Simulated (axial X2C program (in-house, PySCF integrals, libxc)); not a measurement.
Run report: TcLi⁻, relativistic diatomic calculation

System: TcLi⁻, single determinant with Ω = 5/2.
Method: HF, two-component X2C with atomic mean-field Coulomb and Gaunt terms, Tc dyall-acv3z, Li dyall-av3z (cores contracted) (axial X2C program (in-house, PySCF integrals, libxc)).

The input:
```
{"zs": [43, 3], "q": -1, "bas": ["dyall-acv3z", "dyall-av3z"], "levels": ["PBE0", "HF", "BP86"], "cc": true, "r0": 2.61, "thr": -2.0, "nmax": 90, "npts": 10, "nst": 2, "ntry": 6}
```

The line is the task of a batch: nuclear charges, charge, bases, the levels to run, a first guess of the distance and further settings. This report covers HF with spin-orbit coupling. The log is that of the reference distance 2.82 Å.

Launched within a batch (the task file carries these settings):
```bash
python <driver script> task.json out
```

The program's output:
```
two-component X2C + atomic mean field  HF
basis functions 210  fitting functions 927  grid points 5087
iter        total energy     max residual
   1      -4288.783065342     4.31e-01
   2      -4288.805131319     8.64e-03
   3      -4288.807265821     2.51e-02
   4      -4288.807903346     1.14e-02
   5      -4288.808275259     3.01e-03
   6      -4288.808613771     1.25e-02
   7      -4288.808813885     9.24e-03
   8      -4288.808920197     1.49e-03
   9      -4288.808967717     2.82e-03
  10      -4288.809000076     3.34e-03
  11      -4288.809017685     1.44e-03
  12      -4288.809031430     7.10e-04
  13      -4288.809045973     2.18e-03
  14      -4288.809061880     2.28e-03
  15      -4288.809077276     1.08e-03
  16      -4288.809097162     6.66e-04
  17      -4288.809650452     9.29e-03
  18      -4288.810353330     1.52e-02
  19      -4288.810455196     1.94e-02
  20      -4288.812057226     1.45e-02
  21      -4288.815401395     5.92e-03
  22      -4288.816918162     5.24e-03
  23      -4288.818297166     2.80e-03
  24      -4288.819069272     2.03e-03
  25      -4288.820027943     5.02e-03
  26      -4288.820460678     5.89e-03
  27      -4288.820914387     5.37e-03
  28      -4288.821760575     3.69e-03
  29      -4288.822015844     2.63e-03
  30      -4288.822615306     1.17e-03
  31      -4288.822832589     1.13e-03
  32      -4288.823174250     2.36e-03
  33      -4288.823455449     2.28e-03
  34      -4288.823736402     1.60e-03
  35      -4288.823923363     1.05e-03
  36      -4288.824034155     5.66e-04
  37      -4288.824089261     3.29e-04
  38      -4288.824110950     3.31e-04
  39      -4288.824129019     3.50e-04
  40      -4288.824136707     2.03e-04
  41      -4288.824140175     1.00e-04
  42      -4288.824141564     6.63e-05
  43      -4288.824141997     4.07e-05
  44      -4288.824142112     1.95e-05
  45      -4288.824142157     1.14e-05
  46      -4288.824142184     1.64e-05
  47      -4288.824142200     1.11e-05
  48      -4288.824142206     3.86e-06
  49      -4288.824142208     1.87e-06
converged
one-electron -5964.84225956  Coulomb 1783.22969566  exact exchange -129.35463410  xc functional 0.00000000  nuclear repulsion 24.20704263  atomic mean-field constant -2.06398683
correlated 9  virtual 291  natural virtual 90  E(MP2) -0.133326417  MP2 remainder -0.004836357
iter   CCSD correlation   residual
   1     -0.138606600   1.40e-01
   2     -0.146184052   8.04e-02
   3     -0.148619217   4.37e-02
   4     -0.150047491   2.49e-02
   5     -0.150597189   1.20e-02
   6     -0.150618591   7.14e-03
   7     -0.150698735   5.58e-03
   8     -0.150714832   4.72e-03
   9     -0.150760705   3.90e-03
  10     -0.150762210   2.50e-03
  11     -0.150789834   1.23e-03
  12     -0.150797875   6.11e-04
  13     -0.150805602   4.07e-04
  14     -0.150808680   3.00e-04
  15     -0.150811294   2.04e-04
  16     -0.150812445   1.23e-04
  17     -0.150812390   7.16e-05
  18     -0.150811833   4.53e-05
  19     -0.150811098   3.02e-05
  20     -0.150810976   2.15e-05
  21     -0.150810919   1.74e-05
  22     -0.150811129   1.35e-05
  23     -0.150811270   1.00e-05
  24     -0.150811425   7.55e-06
  25     -0.150811517   4.99e-06
  26     -0.150811557   3.18e-06
  27     -0.150811559   2.14e-06
(T) -0.007283806669184308  T1 0.1104  D1 0.2249  max T2 0.079
```

The points of the curve:

| R (Å) | E (hartree) | dipole (D; origin at the first atom, positive when the second is positive) | highest filled (eV) | lowest empty (eV) |
| --- | --- | --- | --- | --- |
| 2.651 | −4288.818774 | −8.62 | −0.75 | 1.56 |
| 2.735 | −4288.821823 | −8.69 | −0.75 | 1.56 |
| 2.820 | −4288.824142 | −8.74 | −0.76 | 1.56 |
| 2.919 | −4288.826121 | −8.77 | −0.79 | 1.56 |
| 3.017 | −4288.827492 | −8.80 | −0.82 | 1.57 |

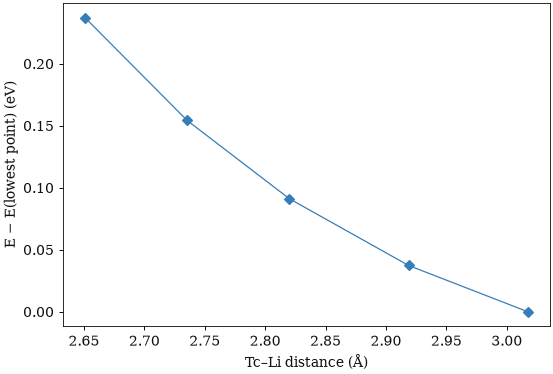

Energy at 5 bond lengths, for one set of occupations held fixed; the line joins the points. The lowest point is at 3.02 Å, the end of the range, so no minimum is bracketed. The lowest point lies 0.46 eV below Tc + Li⁻.

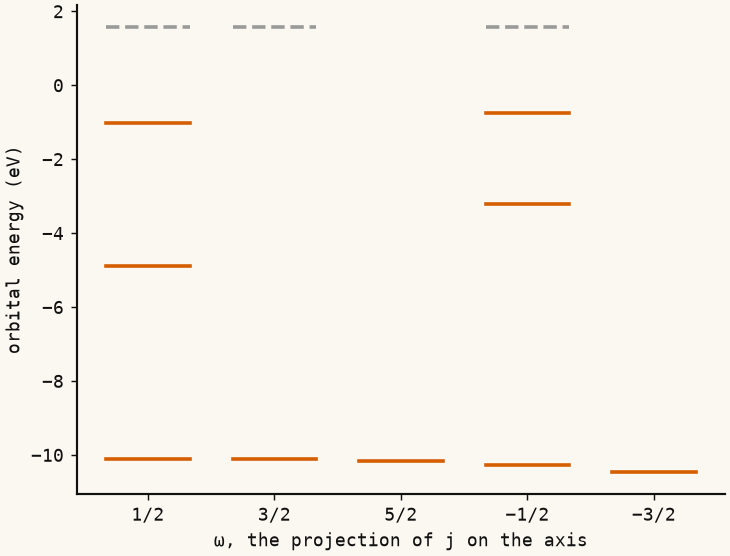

Orbital energies near the frontier at 2.82 Å, filled (solid) and empty (dashed). The highest filled spinor (−1/2; 73 % Tc p, 18 % Li p) lies at −0.76 eV, the lowest empty one (1/2; 87 % Li p, 5 % Li s) at 1.56 eV.

Key numbers:

- outcome: converged
- hardware: 1 thread of Arm Neoverse V2, 24 GiB of memory available, shared host
- wall time: 9.9 s
- peak memory: 0.63 GiB

Remarks:

Hartree–Fock lacks correlation, so it usually binds too weakly. To bear in mind: 5 of the 10 points asked for were kept.
